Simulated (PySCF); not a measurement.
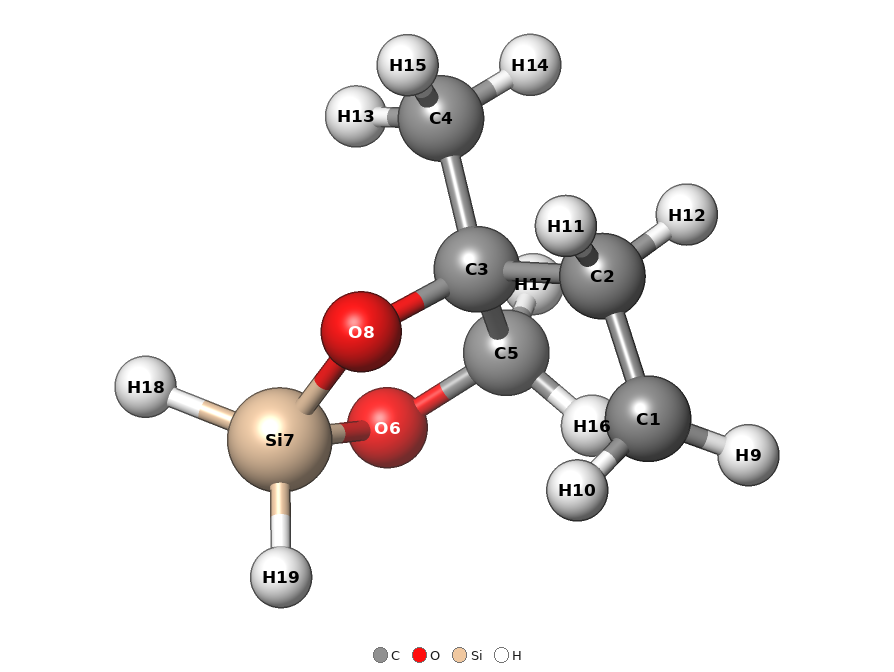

State: neutral, doublet. The geometry was computed by an optimisation with GFN2-xTB. No frequency run is at hand to confirm it as a minimum. Method: UKS B3LYP, pcH-1 on C H O Si, non-relativistic (PySCF 2.14.0). Fermi-contact and spin-dipolar terms alone, no spin-orbit part.

Question. Which nucleus has the largest dipolar (anisotropic) hyperfine coupling?

Answer. 13C at C1: principal values −80.7, −80.0, 160.7 MHz.

List the isotropic and dipolar parts for the nuclei with the largest dipolar parts, one of each equivalent set.

```json
{"atom": "C1", "isotope": "13C", "a_iso (MHz)": "89.2", "dipolar part (MHz)": "−80.7, −80.0, 160.7"}
{"atom": "H9", "isotope": "1H", "a_iso (MHz)": "−63.9", "dipolar part (MHz)": "−39.3, 0.2, 39.2"}
{"atom": "H10", "isotope": "1H", "a_iso (MHz)": "−63.2", "dipolar part (MHz)": "−38.9, −0.2, 39.1"}
{"atom": "C3", "isotope": "13C", "a_iso (MHz)": "57.4", "dipolar part (MHz)": "−6.5, −5.6, 12.1"}
{"atom": "H16", "isotope": "1H", "a_iso (MHz)": "−1.6", "dipolar part (MHz)": "−8.2, −3.8, 12.1"}
{"atom": "H11", "isotope": "1H", "a_iso (MHz)": "98.2", "dipolar part (MHz)": "−5.4, −4.0, 9.4"}
{"atom": "H12", "isotope": "1H", "a_iso (MHz)": "3.9", "dipolar part (MHz)": "−5.1, −3.9, 9.0"}
{"atom": "C5", "isotope": "13C", "a_iso (MHz)": "5.5", "dipolar part (MHz)": "−2.7, −1.3, 4.1"}
```

The geometry is semi-empirical. Around Si such bond lengths and angles can be off by a tenth of an ångström or more and by several degrees, and values that hang on the shape move with them.

The PySCF run behind this (19 atoms in its input) took 2.3 min on one thread of Arm Neoverse V1, with a peak memory of 1.1 GiB. The host was shared with other jobs.
